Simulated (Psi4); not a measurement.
**Interaction calculation, with input and output: C$_{2}$H$_{6}$F$_{2}$ (part 1 of 2)**

The run: interaction calculation of C$_{2}$H$_{6}$F$_{2}$, SMILES CF.CF. Method and program: r2SCAN/def2-SVP, RKS (Psi4 1.11).

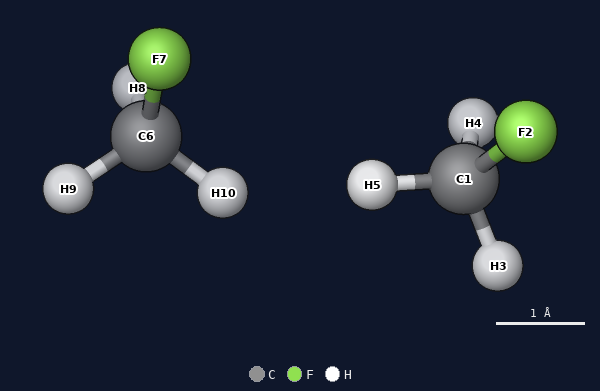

Figure 1. The structure as given in the input (ball-and-stick view, seen at a tilt; atoms are numbered from 1 in the order of the input). Bond lengths as drawn: C–F 1.38 Å and C–H 1.09 Å.

**Input (c2h6f2.dat)**
```
memory 1600 MB

molecule geom {
  0 1
  C     -0.050720     0.032900     0.007820
  F      1.094080    -0.710500    -0.168580
  H     -0.918720    -0.626900    -0.057980
  H     -0.104820     0.796000    -0.771980
  H     -0.019820     0.508500     0.990720
  --
  0 1
  C     -0.288570     2.855480     2.393680
  F      1.067330     2.657180     2.522200
  H     -0.463350     3.737480     1.773500
  H     -0.722990     3.006660     3.384520
  H     -0.735040     1.976590     1.923080
  units angstrom
  symmetry c1
  no_reorient
  no_com
}

set basis def2-SVP
set reference rks

energy("r2scan", bsse_type=['cp', 'nocp'])
```

Hardware: 1 thread of AMD EPYC (Zen 3), 192 GiB of memory available, shared host.

Command:
```bash
psi4 -i c2h6f2.dat -o c2h6f2.out -n 1
```

**Output**
```
Psi4 1.11 release

  //>>>>>>>>>>>>>>>>>>>>>>>>>>>>>>>>>>>//
  //   ManyBody Setup: N-Body Levels 2 //
  //<<<<<<<<<<<<<<<<<<<<<<<<<<<<<<<<<<<//

    Model chemistry "(auto)" (§A):          5
        Number of 1-body computations:      4 (nocp: 2, cp: 2, vmfc_compute: 0)
        Number of 2-body computations:      1 (nocp: 1, cp: 1, vmfc_compute: 0)

    -----------------------------------------------------------------------
                               Psi4 1.11 release

    h
    h
    h

    -----------------------------------------------------------------------

    Memory:     1.5 GiB
    Threads:    1
                ecpint, einsums, f̶o̶r̶t̶e̶, gauxc, gcp, g̶d̶m̶a̶, geometric, g̶p̶u̶_̶d̶f̶c̶c̶,
                i̶n̶t̶e̶g̶r̶a̶t̶o̶r̶x̶x̶, i̶p̶i̶, libefp, m̶d̶i̶, m̶p̶2̶d̶, m̶r̶c̶c̶, ooo,
                o̶p̶e̶n̶f̶e̶r̶m̶i̶o̶n̶p̶s̶i̶4̶, pcmsolver, p̶s̶i̶4̶f̶o̶c̶k̶c̶i̶, p̶s̶i̶x̶a̶s̶,
                p̶y̶e̶i̶n̶s̶u̶m̶s̶, r̶e̶s̶p̶, s̶i̶m̶i̶n̶t̶, s̶n̶s̶m̶p̶2̶,
                v̶2̶r̶d̶m̶_̶c̶a̶s̶s̶c̶f̶

   => Loading Basis Set <=

    Name: DEF2-SVP
    Role: ORBITAL
    Keyword: BASIS

         ---------------------------------------------------------
                                   SCF
                              RKS Reference
                        1 Threads,   1525 MiB Core
         ---------------------------------------------------------

  ==> Geometry <==

    Molecular point group: c1
    Full point group: C1

    Geometry (in Bohr), charge = 0, multiplicity = 1:

       Center              X                  Y                   Z               Mass
    ------------   -----------------  -----------------  -----------------  -----------------
         C           -0.095846909083     0.062171989528     0.014777658301    12.000000000000
         F            2.067511559341    -1.342650412138    -0.318570030230    18.998403162730
         H           -1.736129185981    -1.184669308050    -0.109566320754     1.007825032230
         H           -0.198081092470     1.504221995864    -1.458830774331     1.007825032230
         H           -0.037454371807     0.960925734795     1.872189467014     1.007825032230

  Running in c1 symmetry.

  Rotational constants: A =      5.23213  B =      0.48088  C =      0.48088 [cm^-1]
  Rotational constants: A = 156855.16709  B =  14416.34583  C =  14416.31731 [MHz]
  Nuclear repulsion =   37.451250055602621

  Charge       = 0
  Multiplicity = 1
  Electrons    = 18
  Nalpha       = 9
  Nbeta        = 9

  ==> Algorithm <==

  SCF Algorithm Type is DF.
  DIIS enabled.
  MOM disabled.
  Fractional occupation disabled.
  Guess Type is SAD.
  Energy threshold   = 1.00e-06
  Density threshold  = 1.00e-06
  Integral threshold = 1.00e-12

  ==> Primary Basis <==

  Basis Set: DEF2-SVP
    Blend: DEF2-SVP
    Number of shells: 21
    Number of basis functions: 43
    Number of Cartesian functions: 45
    Spherical Harmonics?: true
    Max angular momentum: 2

  ==> DFT Potential <==

   => LibXC <=

    Version 7.1.2

   => Composite Functional: R2SCAN <=

    r2SCAN Meta-GGA XC Functional  (0.1021/acs.jpclett.0c02405)

    Deriv               =              1
    GGA                 =           TRUE
    Meta                =           TRUE

    Exchange Hybrid     =          FALSE
    MP2 Hybrid          =          FALSE

   => Exchange Functionals <=

    1.0000   XC_MGGA_X_R2SCAN

   => Correlation Functionals <=

    1.0000   XC_MGGA_C_R2SCAN

   => LibXC Density Thresholds  <==

    XC_MGGA_C_R2SCAN:  1.00E-15
    XC_MGGA_X_R2SCAN:  1.00E-11

   => Molecular Quadrature <=

    Radial Scheme          =       TREUTLER
    Pruning Scheme         =           NONE
    Nuclear Scheme         =       TREUTLER

    Blocking Scheme        =         OCTREE
    BS radius alpha        =              1
    Pruning alpha          =              1
    Radial Points          =             75
    Spherical Points       =            302
    Total Points           =         109292
    Total Blocks           =            883
    Max Points             =            256
    Max Functions          =             43
    Weights Tolerance      =       1.00E-15

   => Loading Basis Set <=

    Name: (DEF2-SVP AUX)
    Role: JKFIT
    Keyword: DF_BASIS_SCF

  ==> Integral Setup <==

  DFHelper Memory: AOs need 0.004 GiB; user supplied 0.793 GiB.
  SCF_SUBTYPE=INCORE selected. In-core MEM_DF algorithm will be used.
  Using in-core AOs.

  ==> MemDFJK: Density-Fitted J/K Matrices <==

    J tasked:                   Yes
    K tasked:                    No
    wK tasked:                   No
    Memory [MiB]:               812
    Algorithm:                 Core
    Schwarz Cutoff:           1E-12
    Mask sparsity (%):       0.0000
    Fitting Condition:        1E-10

   => Auxiliary Basis Set <=

  Basis Set: (DEF2-SVP AUX)
    Blend: DEF2-UNIVERSAL-JKFIT
    Number of shells: 68
    Number of basis functions: 206
    Number of Cartesian functions: 242
    Spherical Harmonics?: true
    Max angular momentum: 4

  Cached 100.0% of DFT collocation blocks in 0.324 [GiB].

  Minimum eigenvalue in the overlap matrix is 1.4477805753E-02.
  Reciprocal condition number of the overlap matrix is 3.0812357310E-03.
    Using symmetric orthogonalization.

  ==> Pre-Iterations <==

  SCF Guess: Superposition of Atomic Densities via on-the-fly atomic UHF (no occupation information).

   -------------------------
    Irrep   Nso     Nmo
   -------------------------
     A         43      43
   -------------------------
    Total      43      43
   -------------------------

  ==> Iterations <==

                           Total Energy        Delta E     RMS |[F,P]|

   @DF-RKS iter SAD:  -139.19236337668110   -1.39192e+02   0.00000e+00
   @DF-RKS iter   1:  -139.45697774431144   -2.64614e-01   1.02465e-02 DIIS/ADIIS
   @DF-RKS iter   2:  -139.44318225194397    1.37955e-02   1.07655e-02 DIIS/ADIIS
   @DF-RKS iter   3:  -139.55601623925097   -1.12834e-01   6.80768e-04 DIIS/ADIIS
   @DF-RKS iter   4:  -139.55626190520405   -2.45666e-04   3.31170e-04 DIIS/ADIIS
   @DF-RKS iter   5:  -139.55632737601957   -6.54708e-05   7.46160e-05 DIIS
   @DF-RKS iter   6:  -139.55633109526073   -3.71924e-06   7.82773e-06 DIIS
   @DF-RKS iter   7:  -139.55633115351159   -5.82509e-08   6.72921e-07 DIIS
  Energy and wave function converged.

  ==> Post-Iterations <==

   Electrons on quadrature grid:
      Ntotal   =   18.0000055320 ; deviation = 5.532e-06

    Orbital Energies [Eh]
    ---------------------

    Doubly Occupied:

       1A    -24.461852     2A    -10.115865     3A     -1.119456
       4A     -0.651960     5A     -0.443647     6A     -0.438081
       7A     -0.438064     8A     -0.295418     9A     -0.295410

    Virtual:

      10A      0.083065    11A      0.107170    12A      0.142208
      13A      0.142232    14A      0.452239    15A      0.452246
      16A      0.475828    17A      0.644455    18A      0.670315
      19A      0.670348    20A      0.679257    21A      1.044784
      22A      1.044802    23A      1.164569    24A      1.365498
      25A      1.365502    26A      1.507526    27A      1.727634
      28A      1.736864    29A      1.736891    30A      1.846991
      31A      1.902859    32A      1.902942    33A      2.194023
      34A      2.368922    35A      2.368943    36A      2.723581
      37A      2.875389    38A      2.875442    39A      3.119316
      40A      3.119325    41A      3.379526    42A      3.379550
      43A      3.796510

    Final Occupation by Irrep:
              A
    DOCC [     9 ]
    NA   [     9 ]
    NB   [     9 ]

  @DF-RKS Final Energy:  -139.55633115351159

   => Energetics <=

    Nuclear Repulsion Energy =             37.4512500556026211
    One-Electron Energy =                -266.5152385620839368
    Two-Electron Energy =                 106.4391867559419893
    DFT Exchange-Correlation Energy =     -16.9315294029722807
    Empirical Dispersion Energy =           0.0000000000000000
    VV10 Nonlocal Energy =                  0.0000000000000000
    Total Energy =                       -139.5563311535115929

Computation Completed

Properties will be evaluated at   0.000000,   0.000000,   0.000000 [a0]

Properties computed using the SCF density matrix

 Multipole Moments:

 ------------------------------------------------------------------------------------
     Multipole            Electronic (a.u.)      Nuclear  (a.u.)        Total (a.u.)
 ------------------------------------------------------------------------------------

 L = 1.  Multiply by 2.5417464519 to convert [e a0] to [Debye]
 Dipole X            :        -16.6419280           16.0608579           -0.5810701
 Dipole Y            :         10.8076557          -10.4303433            0.3773123
 Dipole Z            :          2.5642055           -2.4746720            0.0895336
 Magnitude           :                                                    0.6985866

 ------------------------------------------------------------------------------------

	total time  =          6 seconds =       0.10 minutes

    Psi4 run time: 0:00:05.86

    -----------------------------------------------------------------------
                               Psi4 1.11 release

    h
    h
    h

    -----------------------------------------------------------------------

    Memory:     1.5 GiB
    Threads:    1
                ecpint, einsums, f̶o̶r̶t̶e̶, gauxc, gcp, g̶d̶m̶a̶, geometric, g̶p̶u̶_̶d̶f̶c̶c̶,
                i̶n̶t̶e̶g̶r̶a̶t̶o̶r̶x̶x̶, i̶p̶i̶, libefp, m̶d̶i̶, m̶p̶2̶d̶, m̶r̶c̶c̶, ooo,
                o̶p̶e̶n̶f̶e̶r̶m̶i̶o̶n̶p̶s̶i̶4̶, pcmsolver, p̶s̶i̶4̶f̶o̶c̶k̶c̶i̶, p̶s̶i̶x̶a̶s̶,
                p̶y̶e̶i̶n̶s̶u̶m̶s̶, r̶e̶s̶p̶, s̶i̶m̶i̶n̶t̶, s̶n̶s̶m̶p̶2̶,
                v̶2̶r̶d̶m̶_̶c̶a̶s̶s̶c̶f̶

  ==> Geometry <==

    Molecular point group: c1
    Full point group: C1

    Geometry (in Bohr), charge = 0, multiplicity = 1:

       Center              X                  Y                   Z               Mass
    ------------   -----------------  -----------------  -----------------  -----------------
         C           -0.545318268023     5.396075156722     4.523399631986    12.000000000000
         F            2.016961385485     5.021342466044     4.766267233630    18.998403162730
         H           -0.875604600231     7.062813599376     3.351429283499     1.007825032230
         H           -1.366253091445     5.681763952369     6.395815866134     1.007825032230
         H           -1.389024291257     3.735213762319     3.634094517345     1.007825032230

  Running in c1 symmetry.

  Rotational constants: A =      0.86766  B =      0.03562  C =      0.03444 [cm^-1]
  Rotational constants: A =  26011.71095  B =   1067.82262  C =   1032.46681 [MHz]
  Nuclear repulsion =   37.451368601003217

  Charge       = 0
  Multiplicity = 1
  Electrons    = 18
  Nalpha       = 9
  Nbeta        = 9

   => Molecular Quadrature <=

    Radial Scheme          =       TREUTLER
    Pruning Scheme         =           NONE
    Nuclear Scheme         =       TREUTLER

    Blocking Scheme        =         OCTREE
    BS radius alpha        =              1
    Pruning alpha          =              1
    Radial Points          =             75
    Spherical Points       =            302
    Total Points           =         109264
    Total Blocks           =            880
    Max Points             =            255
    Max Functions          =             43
    Weights Tolerance      =       1.00E-15

  ==> Integral Setup <==

  DFHelper Memory: AOs need 0.004 GiB; user supplied 0.794 GiB.
  SCF_SUBTYPE=INCORE selected. In-core MEM_DF algorithm will be used.
  Using in-core AOs.

   => Auxiliary Basis Set <=

  Basis Set: (DEF2-SVP AUX)
    Blend: DEF2-UNIVERSAL-JKFIT
    Number of shells: 68
    Number of basis functions: 206
    Number of Cartesian functions: 242
    Spherical Harmonics?: true
    Max angular momentum: 4

  Cached 100.0% of DFT collocation blocks in 0.324 [GiB].

  Minimum eigenvalue in the overlap matrix is 1.4477852687E-02.
  Reciprocal condition number of the overlap matrix is 3.0812459901E-03.
    Using symmetric orthogonalization.

  ==> Iterations <==

                           Total Energy        Delta E     RMS |[F,P]|

   @DF-RKS iter SAD:  -139.19236985739849   -1.39192e+02   0.00000e+00
   @DF-RKS iter   1:  -139.45697714852875   -2.64607e-01   1.02465e-02 DIIS/ADIIS
   @DF-RKS iter   2:  -139.44318061211416    1.37965e-02   1.07656e-02 DIIS/ADIIS
   @DF-RKS iter   3:  -139.55601581838695   -1.12835e-01   6.80710e-04 DIIS/ADIIS
   @DF-RKS iter   4:  -139.55626146554317   -2.45647e-04   3.31109e-04 DIIS/ADIIS
   @DF-RKS iter   5:  -139.55632691068715   -6.54451e-05   7.46261e-05 DIIS
   @DF-RKS iter   6:  -139.55633063075831   -3.72007e-06   7.82791e-06 DIIS
   @DF-RKS iter   7:  -139.55633068901034   -5.82520e-08   6.72872e-07 DIIS
  Energy and wave function converged.

  ==> Post-Iterations <==

   Electrons on quadrature grid:
      Ntotal   =   18.0000028728 ; deviation = 2.873e-06

    Final Occupation by Irrep:
              A
    DOCC [     9 ]
    NA   [     9 ]
    NB   [     9 ]

  @DF-RKS Final Energy:  -139.55633068901034

   => Energetics <=

    Nuclear Repulsion Energy =             37.4513686010032174
    One-Electron Energy =                -266.5154683389215506
    Two-Electron Energy =                 106.4392999838054124
    DFT Exchange-Correlation Energy =     -16.9315309348974097
    Empirical Dispersion Energy =           0.0000000000000000
    VV10 Nonlocal Energy =                  0.0000000000000000
    Total Energy =                       -139.5563306890103377

Computation Completed

Properties will be evaluated at   0.000000,   0.000000,   0.000000 [a0]

Properties computed using the SCF density matrix

 Multipole Moments:

 ------------------------------------------------------------------------------------
     Multipole            Electronic (a.u.)      Nuclear  (a.u.)        Total (a.u.)
 ------------------------------------------------------------------------------------

 L = 1.  Multiply by 2.5417464519 to convert [e a0] to [Debye]
 Dipole X            :        -11.9380658           11.2498609           -0.6882049
 Dipole Y            :        -93.9476608           94.0483244            0.1006636
 Dipole Z            :        -83.4833907           83.4181426           -0.0652481
 Magnitude           :                                                    0.6985818

 ------------------------------------------------------------------------------------

	total time  =          5 seconds =       0.08 minutes

    Psi4 run time: 0:00:05.00

    -----------------------------------------------------------------------
                               Psi4 1.11 release

    h
    h
    h

    -----------------------------------------------------------------------
```

The Psi4 run behind this (10 atoms in its input) took 55 s on one thread of AMD EPYC 7R43 (Zen 3). The machine was shared, so the time is rough.
